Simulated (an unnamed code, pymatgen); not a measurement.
# What does Ca2Zn2As2O look like in a diffractometer?

Space group I4/mmm (no. 139), a = 4.2685 Å, c = 14.6793 Å.

| site | atom | x | y | z |
| --- | --- | --- | --- | --- |
| 4e | As | 0 | 0 | 0.1276 |
| 4c | Zn | 0 | 1/2 | 0 |
| 4e | Ca | 0 | 0 | 0.3396 |
| 2b | O | 1/2 | 1/2 | 0 |

The structure is made up (other elements in a known structure type) and was relaxed with DFT (PBE) in that symmetry; it need not be stable.

Q: Which lines appear with Cu Kα1 X-rays, λ = 1.54056 Å between 0° and 80°, and how strong are they (lines of intensity 2 or more; no thermal factor)?

| 2θ (°) | d (Å) | I | hkl |
| --- | --- | --- | --- |
| 12.048 | 7.3397 | 52.4 | 002 |
| 21.664 | 4.0987 | 7.5 | 101 |
| 27.711 | 3.2166 | 4.8 | 103 |
| 29.571 | 3.0183 | 12.2 | 110 |
| 32.036 | 2.7915 | 42.2 | 112 |
| 36.703 | 2.4466 | 17.0 | 006 |
| 37.137 | 2.4189 | 20.6 | 105 |
| 38.590 | 2.3311 | 100.0 | 114 |
| 42.313 | 2.1343 | 54.0 | 200 |
| 44.155 | 2.0494 | 8.4 | 202 |
| 48.022 | 1.8930 | 2.3 | 211 |
| 49.643 | 1.8349 | 9.2 | 008 |
| 57.232 | 1.6083 | 17.0 | 206 |
| 57.542 | 1.6004 | 10.6 | 215 |
| 60.738 | 1.5236 | 5.4 | 109 |
| 61.382 | 1.5091 | 16.8 | 220 |
| 62.810 | 1.4782 | 2.7 | 222 |
| 67.230 | 1.3914 | 14.2 | 208 |
| 70.933 | 1.3276 | 7.8 | 312 |
| 71.395 | 1.3201 | 6.4 | 1 1 10 |
| 73.697 | 1.2844 | 7.5 | 226 |
| 73.969 | 1.2804 | 2.4 | 305 |
| 74.423 | 1.2737 | 2.7 | 1 0 11 |
| 74.894 | 1.2668 | 26.8 | 314 |
| 76.804 | 1.2400 | 5.4 | 219 |

The strongest lines are 114 at 38.59°, 200 at 42.31° and 002 at 12.05°. These are simulated lines (pymatgen; kinematic powder X-ray diffraction, neutral independent atoms without anomalous dispersion, Lorentz-polarisation factor of an unpolarised beam without monochromator).

Intensity goes as |F|² × multiplicity × Lorentz-polarisation factor, with F = Σ f exp(−B s²) × Σ exp 2πi(hx + ky + lz) over the elements, s = sin θ/λ (f in electrons):

| hkl | s (Å⁻¹) | As: f·T × phase sum | Zn: f·T × phase sum | Ca: f·T × phase sum | O: f·T × phase sum | abs F | m | LP | I |
| --- | --- | --- | --- | --- | --- | --- | --- | --- | --- |
| 114 | 0.214 | 25.69 × (-3.99) | 23.77 × (-4.00) | 13.87 × (-2.52) | 5.38 × (2.00) | 221.7 | 8 | 15.6 | 100.0 |
| 105 | 0.207 | 25.99 × (-2.58) | 24.06 × (0.00) | 14.09 × (-1.29) | 5.51 × (-2.00) | 96.4 | 8 | 17.0 | 20.5 |
| 110 | 0.166 | 27.64 × (4.00) | 25.56 × (-4.00) | 15.28 × (4.00) | 6.21 × (2.00) | 81.9 | 4 | 27.9 | 12.2 |

For 114, |F| is 84 % of what all atoms in phase would give; for 110 it is 29 %.

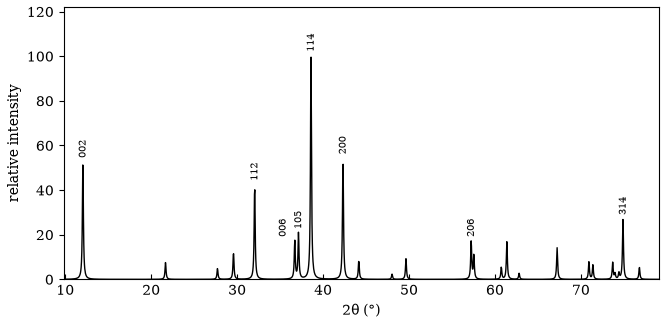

The lines, drawn with a common width; the strongest carry their indices.

Give the powder pattern for neutrons of λ = 1.909 Å, 2θ from 0° to 80° (all lines; isotropic B of 0.4 Å² (As), 0.47 Å² (Zn), 0.54 Å² (Ca) and 0.57 Å² (O)).

```tsv
2θ (°)	d (Å)	I	hkl
14.945	7.3397	57.0	002
26.933	4.0987	1.2	101
30.151	3.6698	0.3	004
34.524	3.2166	10.8	103
36.871	3.0183	35.4	110
39.989	2.7915	21.3	112
45.926	2.4466	31.1	006
46.481	2.4189	48.2	105
48.342	2.3311	90.9	114
53.132	2.1343	100.0	200
55.518	2.0494	18.9	202
60.293	1.9006	2.4	116
60.560	1.8930	0.5	211
60.945	1.8822	0.4	107
62.311	1.8449	0.4	204
62.690	1.8349	19.3	008
64.921	1.7784	7.2	213
72.809	1.6083	58.2	206
73.228	1.6004	45.8	215
75.001	1.5679	2.3	118
77.581	1.5236	8.4	109
78.466	1.5091	54.8	220
```

The strongest lines are 200 at 53.13°, 114 at 48.34° and 206 at 72.81°. These are simulated lines (pymatgen; kinematic powder neutron diffraction, constant wavelength, bound coherent scattering lengths of natural elements, Lorentz factor 1/(sin² θ cos θ), nuclear scattering alone).

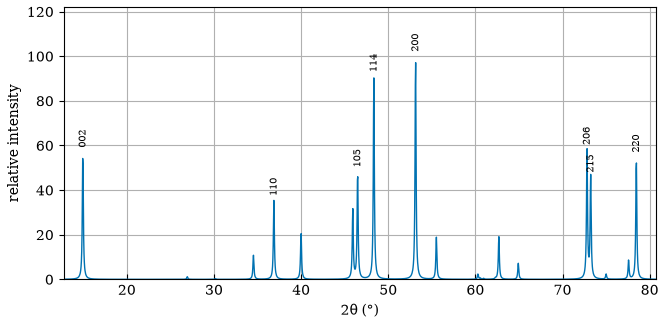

The lines, drawn with a common width; the strongest carry their indices.

Scattering powers: As Z = 33, b = 6.58 fm, Zn Z = 30, b = 5.68 fm, Ca Z = 20, b = 4.7 fm and O Z = 8, b = 5.803 fm.

Among the lines of one family that both lists hold, without thermal factors and against the in-phase sum, |F| of 110 gains most on going from X-rays to neutrons (I = 12.2 with X-rays, 35.4 with neutrons) and that of 114 loses most (100.0 and 90.9); the two scales and wavelengths differ, so compare d, not 2θ.

Wall times of the underlying runs (Ca2Zn2As2O), all on 4 threads of Arm Neoverse V1, shared host:

| program | run | level | atoms | k-mesh | cutoff | wall time |
| --- | --- | --- | --- | --- | --- | --- |
| pymatgen | X-ray powder pattern | – | – | – | – | 1.3 s |
| pymatgen | neutron powder pattern | – | – | – | – | 1.3 s |
| unnamed code | cell relaxation | PBE | 7 | 9×9×9 | 420 eV | 65 s |

[Logs are printed without paths, hosts, clocks, repeated set-up lines and the standing remarks that a program may print on its own settings, such as how far it seeks lower states.]

[A formula made up here can match a known compound.]
